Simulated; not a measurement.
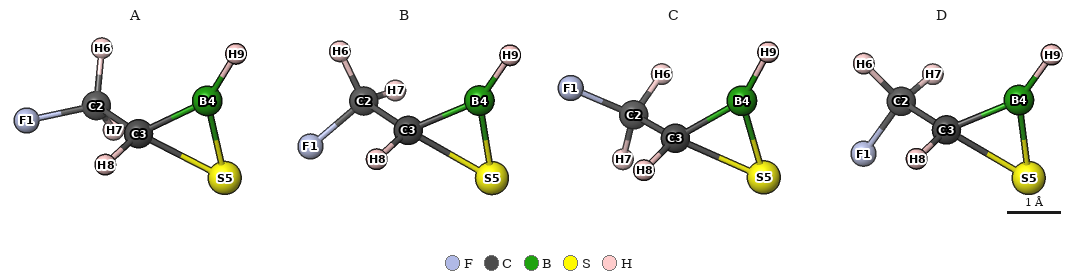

4 geometries from a converged minimum-energy path of C₂H₄BFS, shuffled. Style: ball-and-stick. Shown at a tilt.

These are results of RKS r2SCANh-D4/def2-SVP, not measurements. Set-up: 5 movable images; climbing image; force threshold 0.05 eV/Å; iteration limit 60; starting path through a guess of the saddle point.

> Which frame is the top of the path?

A. In order along the path, whose images run from 0 to 6: D (image 0, 0.00 kcal/mol), B (image 1, +0.96 kcal/mol), A (image 3, +3.83 kcal/mol), C (image 5, +1.85 kcal/mol). The motion is a rotation about the C2–C3 bond by about 125°. No bond forms or breaks between the ends. Among the angles between lasting bonds that change up to the highest image: C3–C2–H6 108.7° → 111.5°, F1–C2–C3 111.4° → 109.3°.

Timing: of two timed runs behind this, the shorter took 1.8 min of wall time and the longer 1.9 min, on 2 threads of Arm Neoverse V1. The hosts were shared, so the times are rough. The program was a development build.
